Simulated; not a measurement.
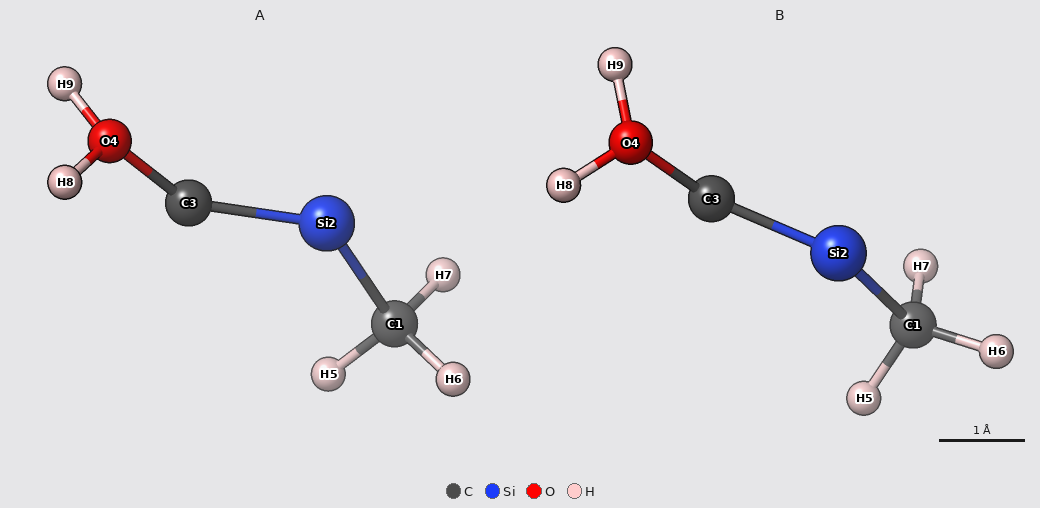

Two geometries of C₂H₅OSi (charge +1), drawn at one scale. One is the start of a relaxation, the other its converged end. A ball-and-stick model, seen from a free direction.

Method: RKS PBE0-D4/def2-TZVP. Settings: force threshold 0.005 eV/Å; at most 200 steps.

### Which of the two is the end point?

Structure B is the relaxed one. The energy falls by 0.053 eV in 32 accepted moves (40 points after the start). Largest force component: 0.75 eV/Å at the start, 0.0018 eV/Å at the end. The line search rejected the trial steps at points 10, 12, 13, 16, 23, 24, 26, 27 of the run, counted from 0. The atom that moves furthest after the best rigid fit is H7 (0.52 Å). By element the largest moves are H 0.52 Å, Si 0.43 Å, C 0.06 Å, O 0.02 Å. Near-neighbour distances that change, for instance: Si2–C3 1.678 → 1.643 Å, C1–Si2 1.877 → 1.857 Å, O4–H8 0.993 → 0.977 Å, C1–H5 1.107 → 1.092 Å. Among other motions, groups turn about C1–Si2 by about 55°.

Timing: the PBE0-D4/def2-TZVP run behind this (9 atoms in its input) took 2 min (wall time) on 2 threads of Arm Neoverse V1. Launch command: `dft run in.yaml --threads 2 --pin off --events-out ev --progress --plain --max-ram 4352MiB`. The host was shared with other jobs. The program was a development build.
